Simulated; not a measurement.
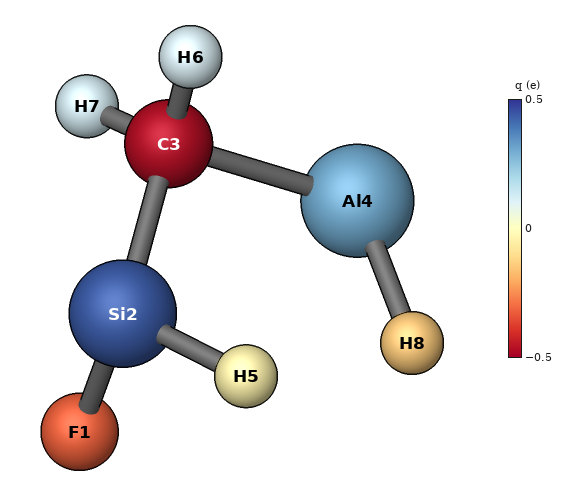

Atoms are coloured by their Mulliken charges. Computed geometry: PBE-D4/def2-SVP optimisation. No frequency run is at hand to confirm it as a minimum. Properties computed with RKS PBE-D4/def2-SVP.

Give the Mulliken charges atom by atom.

```csv
atom,value (e)
F1,−0.31
Si2,0.44
C3,−0.46
Al4,0.30
H5,−0.04
H6,0.10
H7,0.11
H8,−0.14
```

Mulliken values depend strongly on the basis set and can even reverse the polarity of a bond.

The run behind this (8 atoms in its input) took 21 s of wall time on 2 threads of AMD EPYC 9R45. The host was shared, and the program was a development build.
